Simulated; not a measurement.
# AlAs wire along [110], 24 atoms a period, H-terminated: bands by functional and under strain, part 2 of 4

Aim: is the AlAs wire along [110], 24 atoms a period, H-terminated a metal or a semiconductor?

DFT PBE, plane waves, PAW; relaxation of a wire's period; PAW set soft_1 (the session's first sound run).

So far: The structure; Relaxation of atoms and period.

## 2. Relaxation of atoms and period (continued)

Step by step:

| step | energy less that of the first step (eV) | largest force component (eV/Å) | pressure (GPa) | volume (Å³) |
| --- | --- | --- | --- | --- |
| 1 | 0.0000 | 1.3756 | 0.26 | 1697.60 |
| 2 | -1.0267 | 0.4553 | -0.04 | 1729.08 |
| 3 | -1.1198 | 0.1686 | -0.03 | 1741.92 |
| 4 | -1.1441 | 0.1184 | -0.02 | 1746.57 |
| 5 | -1.1423 | 0.2749 | -0.02 | 1741.87 |
| 6 | -1.1602 | 0.0225 | -0.01 | 1744.49 |
| 7 | -1.1669 | 0.0560 | -0.02 | 1743.31 |
| 8 | -1.1735 | 0.0695 | -0.03 | 1742.93 |
| 9 | -1.1761 | 0.0406 | -0.02 | 1742.65 |
| 10 | -1.1769 | 0.0257 | -0.01 | 1743.30 |
| 11* | -1.1842 | 0.0259 | -0.01 | 1743.30 |

Relaxation steps marked * repeat the geometry before them on a plane-wave basis chosen anew for their cell, so energy and pressure can jump there. Relaxation step 5 was tried and not accepted.

The run keeps the 2 symmetry operations that it works with, so distortions that break them were not tested.

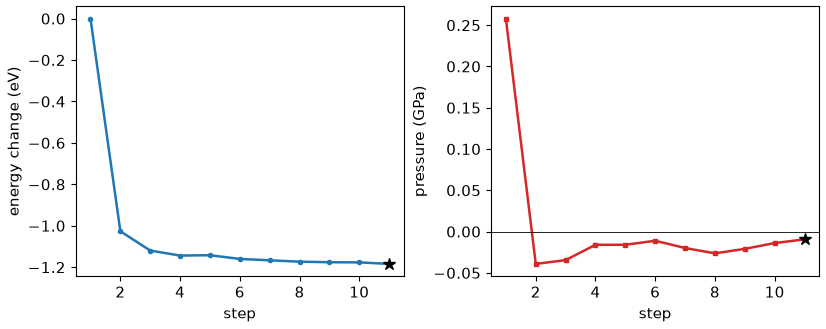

Energy and pressure along the relaxation. Stars mark steps on a basis chosen anew.

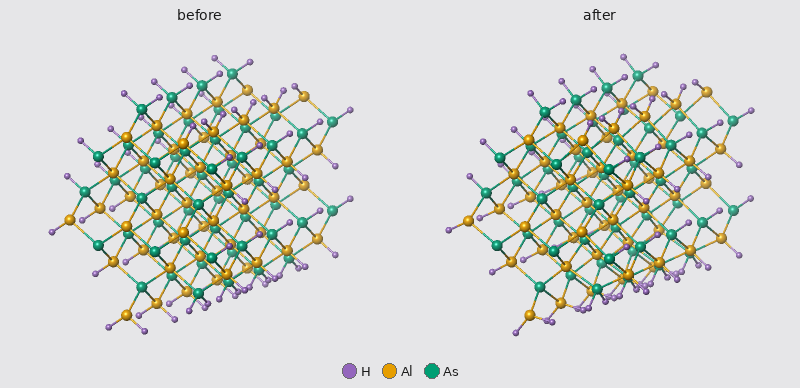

The structure before and after the relaxation, drawn at the same scale.

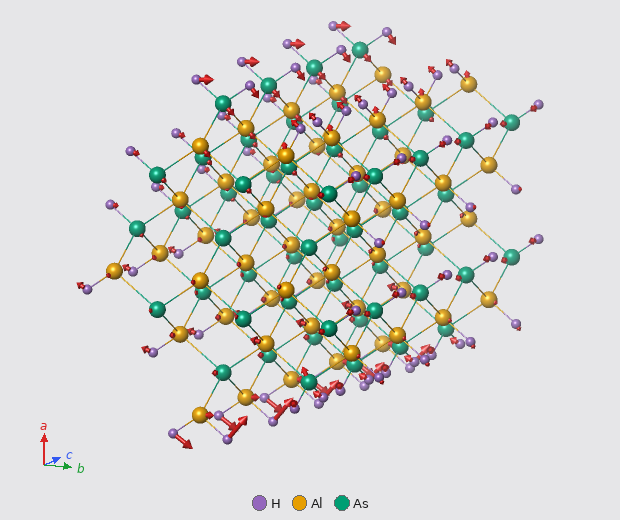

Displacements in the relaxation, exaggerated, measured against the changing cell; the longest in the cell stands for 0.84 Å. 1×1×4 cells are drawn. Some periodic images of atoms are drawn too.

| cell as run | before | after | change |
| --- | --- | --- | --- |
| c (Å) | 4.052 | 4.161 | +2.7 % |

The atoms that moved most (Å, along periodic axes as changes of fractional coordinates times the final cell, across vacuum about the mean position):

| atom | dx | dy | dz | length |
| --- | --- | --- | --- | --- |
| H32 | 0.639 | 0.542 | 0.000 | 0.838 |
| H1 | -0.313 | 0.506 | 0.000 | 0.595 |
| H28 | 0.041 | 0.438 | 0.000 | 0.440 |
| H29 | -0.247 | 0.208 | 0.000 | 0.323 |
| Al17 | 0.053 | -0.312 | 0.000 | 0.317 |
| As12 | 0.248 | -0.120 | 0.000 | 0.276 |
| H14 | 0.079 | -0.259 | 0.000 | 0.271 |
| As27 | -0.178 | 0.204 | 0.000 | 0.270 |

This step gave:

```yaml
cell_length_along_the_wire: 4.161 Å
```

The cell's length comes to 4.161 Å with spin left out.

## 3. The perfect wire

This step: DFT PBE, plane waves, PAW; bands of a perfect wire; PAW set soft_1.

At the relaxed period the bands are computed along the axis; those that cross an energy going forward count the channels that a perfect wire would open there.

Input file input.yaml:

```yaml
crystal:
  lattice:
    - [21.494, 0.0, 0.0]
    - [0.0, 19.493, 0.0]
    - [0.0, 0.0, 4.1608018465]
  atoms:
    - { symbol: H, position: [0.143629568, 0.408259572, 0.0] }
    - { symbol: Al, position: [0.201273506, 0.460073736, 0.0] }
    - { symbol: As, position: [0.399340384, 0.339735376, 0.0] }
    - { symbol: H, position: [0.42964887, 0.162599888, 0.0] }
    - { symbol: Al, position: [0.463482104, 0.235149394, 0.0] }
    - { symbol: Al, position: [0.46520846, 0.441925602, 0.0] }
    - { symbol: As, position: [0.663315882, 0.350112849, 0.0] }
    - { symbol: H, position: [0.706572875, 0.288189174, 0.0] }
    - { symbol: Al, position: [0.726473345, 0.456127951, 0.0] }
    - { symbol: H, position: [0.231425509, 0.649128091, 0.229324546] }
    - { symbol: H, position: [0.783173686, 0.645953171, 0.310029516] }
    - { symbol: As, position: [0.27854743, 0.649726633, 0.5] }
    - { symbol: As, position: [0.26590502, 0.439516879, 0.5] }
    - { symbol: H, position: [0.295138398, 0.265054516, 0.5] }
    - { symbol: H, position: [0.287342804, 0.828795884, 0.5] }
    - { symbol: Al, position: [0.332001105, 0.335982405, 0.5] }
    - { symbol: Al, position: [0.336123361, 0.535959955, 0.5] }
    - { symbol: Al, position: [0.332400525, 0.764213435, 0.5] }
    - { symbol: As, position: [0.530064993, 0.243195868, 0.5] }
    - { symbol: As, position: [0.532724599, 0.656104822, 0.5] }
    - { symbol: As, position: [0.531489831, 0.447574419, 0.5] }
    - { symbol: H, position: [0.558590239, 0.829293254, 0.5] }
    - { symbol: H, position: [0.574967797, 0.1826878, 0.5] }
    - { symbol: Al, position: [0.596749402, 0.344857477, 0.5] }
    - { symbol: Al, position: [0.597775791, 0.551661024, 0.5] }
    - { symbol: Al, position: [0.60014654, 0.7613221, 0.5] }
    - { symbol: As, position: [0.791896017, 0.458490982, 0.5] }
    - { symbol: H, position: [0.843724513, 0.405577391, 0.5] }
    - { symbol: H, position: [0.830306588, 0.523621624, 0.5] }
    - { symbol: H, position: [0.783173686, 0.645953171, 0.689970484] }
    - { symbol: H, position: [0.231425509, 0.649128091, 0.770675454] }
    - { symbol: H, position: [0.187906438, 0.541590111, 0.0] }
    - { symbol: As, position: [0.400902967, 0.547864211, 0.0] }
    - { symbol: As, position: [0.396570637, 0.751395383, 0.0] }
    - { symbol: H, position: [0.438348055, 0.81435744, 0.0] }
    - { symbol: Al, position: [0.468514713, 0.650571128, 0.0] }
    - { symbol: As, position: [0.662435879, 0.557381821, 0.0] }
    - { symbol: As, position: [0.664795001, 0.749926757, 0.0] }
    - { symbol: H, position: [0.702170901, 0.816428462, 0.0] }
    - { symbol: Al, position: [0.742757041, 0.653894877, 0.0] }
kpoints:
  mp_grid: { grid: [1, 1, 20] }
  band_path: { path: ["Γ", Z], npoints: 90 }
scf:
  occupations: { method: fermi_dirac, width: 0.05 }
hamiltonian:
  xc: pbe
  pseudopotentials: { kind: paw, paw: { folder: soft_1 } }
output:
  dos: { e_range: [-5, 4] }
  write_potential: true
  write_density: true
  volumetric_format: npy
```

Launch:

```console
$ dft run input.yaml --threads 4 --pin off --max-ram 16384MiB --backend cpu --events-out ev --progress --plain --runs-dir out
```

Numbers of over 12 decimals in the logs are rounded to 6 here.

The log of the run:

```text
[...]
Crystal: 40 atoms, lattice volume = 1743.303 Å³
Basis set: ecut = 420 eV, 33983 PW (Γ)
Bands: 156, of which v1, the nominal top of the filled ones, is band 116 counted from 1 (115 counted from 0)
Symmetry: 2 space group operations
[...]
k-points: 11 of 20
[...]
SCF iter   1: F=—  HF=-64989.945734 eV  |F-HF|=—  |Δ(HF+E_count)|=         —  Δρ=3.54e-2  dr2=2.51e1  ethr=3.10e-3  ⟨swp⟩=7.0  Hψ=7624  notcnv=0  defer=14
[...]
SCF iter  11: F=-64982.189784 eV  HF=-64982.189784 eV  |F-HF|=5.55e-8  |Δ(HF+E_count)|=   8.07e-7  Δρ=1.55e-6  dr2=8.18e-8  ethr=4.31e-11  ⟨swp⟩=16.9  Hψ=9457  notcnv=0
SCF 1 converged in 11 iterations: F = -64982.189784 eV  dr2 = 8.18e-8
[...]
NSCF: frozen V_eff on 91 k-points
WARN: The output density's exchange-correlation potential varies sharply where the density is thin. Do not read a vacuum level from v_tot or v_xc, or from such a field of the output density. On a cell that repeats whose density bears no net charge and no dipole along the vacuum's axis use v_es (v_loc + v_h of the components); under efield.dipole_correction with no amplitude use v_es + v_field, which holds any externa [...]
SCF converged after 11 iterations
Free energy (F): -64982.189784 eV
[...]
Internal energy: -64982.189714 eV  (E = F + TS)
E sigma→0 (E₀):  -64982.189749 eV
Entropy (-TS):   -0.000070 eV (-0.002 meV/atom)
Fermi energy:    -0.434512 eV
[...]
--- Band table (eV; the first three rows and the last of 11) ---
  k-point 0: bands = [... 112 lower, -1.9608, -1.7985, -1.4745, -0.8101, -0.0706, 0.1844, 0.4678, 0.6510, ... 36 higher]
  k-point 1: bands = [... 112 lower, -1.9589, -1.7823, -1.5368, -0.8856, 0.0619, 0.3029, 0.5946, 0.7614, ... 36 higher]
  k-point 2: bands = [... 112 lower, -1.9847, -1.8172, -1.6499, -1.0812, 0.4144, 0.5973, 0.9051, 1.0139, ... 36 higher]
  k-point 10: bands = [... 112 lower, -2.6083, -2.5594, -2.4319, -2.3228, 0.4590, 0.6579, 0.9501, 0.9692, ... 36 higher]
```

Elapsed: 16 min, on 4 threads of Arm Neoverse V1, shared host; peak memory 14 GiB.

In the SCF lines HF is the Harris–Foulkes energy and dr2 the Hartree energy of the density residual, in eV; the loop may stop once dr2 is under the threshold and the program's other checks hold. Hψ counts applications of the Hamiltonian.

This step gave:

* band gap: 0.7394 eV

The electronic bands at the labelled points (eV, zero at the Fermi level; v1 is the highest filled band, c1 the lowest empty one):

| point | v4 | v3 | v2 | v1 | c1 | c2 | c3 | c4 |
| --- | --- | --- | --- | --- | --- | --- | --- | --- |
| Γ | -1.53 | -1.36 | -1.04 | -0.38 | 0.36 | 0.62 | 0.90 | 1.09 |
| Z | -2.17 | -2.12 | -2.00 | -1.89 | 0.89 | 1.09 | 1.38 | 1.40 |

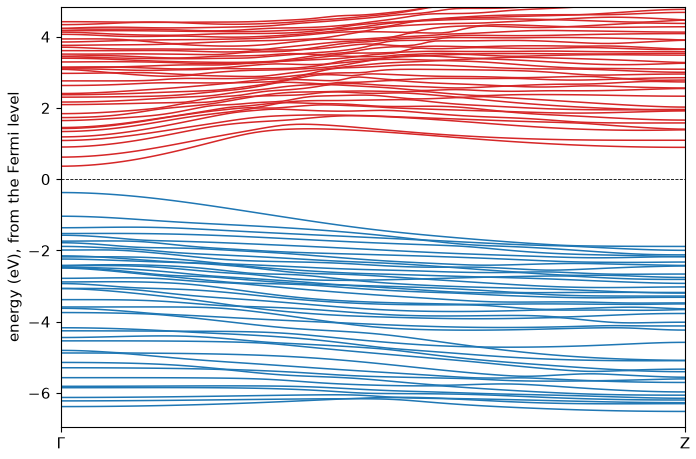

Electronic bands along the path; lines of filled and empty bands in two colours.

The gap is 0.739 eV, with spin left out.

On this path the gap is direct, 0.74 eV, with the valence top at Γ and the conduction bottom at Γ.

## 4. Another level of theory

This step: DFT HSE06, plane waves, PAW; levels of a perfect wire at the PBE geometry; PAW set soft_1.

The atoms stay at the PBE geometry and the functional changes. HSE06 mixes in a quarter of short-range exact exchange, which removes part of the self-interaction that closes gaps; it is dear, so the mesh is thinner and no path is run. Against the first PBE run of this kind, the mesh along the wire has 8 points against 20.

input.yaml, as its differences from that of step 3:

```diff
@@ -47,4 +47,3 @@
 kpoints:
-  mp_grid: { grid: [1, 1, 20] }
-  band_path: { path: ["Γ", Z], npoints: 90 }
+  mp_grid: { grid: [1, 1, 8] }
 scf:
@@ -52,8 +51,3 @@
 hamiltonian:
-  xc: pbe
+  xc: hse06
   pseudopotentials: { kind: paw, paw: { folder: soft_1 } }
-output:
-  dos: { e_range: [-5, 4] }
-  write_potential: true
-  write_density: true
-  volumetric_format: npy
```

The log of the run:

```text
[...]
Crystal: 40 atoms, lattice volume = 1743.303 Å³
Basis set: ecut = 420 eV, 33983 PW (Γ)
Bands: 156, of which v1, the nominal top of the filled ones, is band 116 counted from 1 (115 counted from 0)
Symmetry: 2 space group operations
[...]
k-points: 5 of 8
[...]
SCF iter   9: F=-64982.163527 eV  HF=-64982.163520 eV  |F-HF|=6.49e-6  |Δ(HF+E_count)|=   2.11e-5  Δρ=5.18e-5  dr2=3.20e-5  ethr=1.47e-7  ⟨swp⟩=3.2  Hψ=1531  notcnv=0
SCF 1 stopped early in 9 iterations: F = -64982.163527 eV  dr2 = 3.20e-5
[...]
Exchange kernel: α = 0.2500, screened, ω = 0.2079 Å⁻¹, Wigner–Seitz truncation, v(0) = 1045.9997 eV·Å³, q-mesh 1×1×8, nearest image of the exchange supercell L = 19.49 Å, pair-density grid 90×90×20, without the augmentation charges, whose exchange is taken in its separable form by FFT convolution over the k-point mesh (sized by the pseudopotential files, 144×135×30 at the most), smooth part of the exchange summed in real space on grids 96×84×18 (short range) and 88×72×20 (long range)
Frozen-core exchange: fock
SCF iter   1: F=—  HF=-65002.928885 eV  |F-HF|=—  |Δ(HF+E_count)|=         —  Δρ=2.42e-3  dr2=7.62e-2  ethr=1.38e-7  ⟨swp⟩=19.2  Hψ=5538  notcnv=7
[...]
SCF iter   7: F=-65002.891174 eV  HF=-65002.891199 eV  |F-HF|=2.51e-5  |Δ(HF+E_count)|=   8.19e-4  Δρ=4.52e-5  dr2=4.02e-5  ethr=5.32e-9  ⟨swp⟩=7.2  Hψ=3126  notcnv=0  defer=11
SCF 2 stopped early in 7 iterations: F = -65002.891174 eV  dr2 = 4.02e-5
hybrid outer 1: dexx = +6.709e-2 eV, tail = 4.45e-4 eV
[...]
Frozen-core exchange: fock
SCF iter   1: F=—  HF=-65002.894083 eV  |F-HF|=—  |Δ(HF+E_count)|=         —  Δρ=3.23e-5  dr2=1.05e-5  ethr=9.59e-7  ⟨swp⟩=19.6  Hψ=1939  notcnv=3
[...]
SCF iter   6: F=-65002.894086 eV  HF=-65002.894086 eV  |F-HF|=3.80e-8  |Δ(HF+E_count)|=   8.49e-8  Δρ=8.63e-7  dr2=5.14e-8  ethr=4.51e-11  ⟨swp⟩=6.8  Hψ=1753  notcnv=0  defer=9
SCF 3 converged in 6 iterations: F = -65002.894086 eV  dr2 = 5.14e-8
hybrid outer 2: dexx = +4.531e-6 eV, tail = 2.21e-7 eV, Δε = 4.89e-3 eV (about 1.93e-4 eV left of the loop's levels)
hybrid SCF converged: 2 outer / 13 inner (+9 warm-up), last move |dexx| = 4.53e-6 eV, tail = 2.21e-7 eV
Stability not checked: this state was not tested for a lower state beside it, because the functional holds exact exchange (a hybrid, or Hartree-Fock), whose exchange loop this test does not read (fock_operator; see scf.lower_state_search)
Free energy (F): -65002.894087 eV
Frozen-core exchange: fock
[...]
Internal energy: -65002.894087 eV  (E = F + TS)
E sigma→0 (E₀):  -65002.894087 eV
Entropy (-TS):   -0.000000 eV (-0.000 meV/atom)
Fermi energy:    -0.661030 eV
[...]
--- Band table (eV; the first three rows and the last of 5) ---
  k-point 0: bands = [... 112 lower, -2.4898, -2.2718, -1.9064, -1.4452, 0.1232]
  k-point 1: bands = [... 112 lower, -2.5428, -2.3418, -2.1753, -1.8405, 0.8711]
  k-point 2: bands = [... 112 lower, -2.7527, -2.6401, -2.5158, -2.4338, 1.1890]
  k-point 4: bands = [... 112 lower, -3.1801, -3.1490, -2.9946, -2.8854, 0.6969]
  guard bands above this table: 39 of the run's 156 bands. The solve was not asked for them (output.publish_guard_bands: true or output.eigenvalues: true publishes all)
```

Elapsed: 19 min, on 4 threads; peak memory 11 GiB; 76 min of CPU time.

This step gave:

```
band gap : 1.569 eV
```

The gap is 1.57 eV, against 0.739 eV under PBE at the relaxed period.

[end of part 2 of 4]

[Logs are printed without paths, hosts, clocks, repeated set-up lines and the standing remarks that a program may print on its own settings, such as how far it seeks lower states.]

[Hosts, paths, dates, database ids (printed as entryN), source tags and the programs' standing remarks are cut or masked in the printed files.]
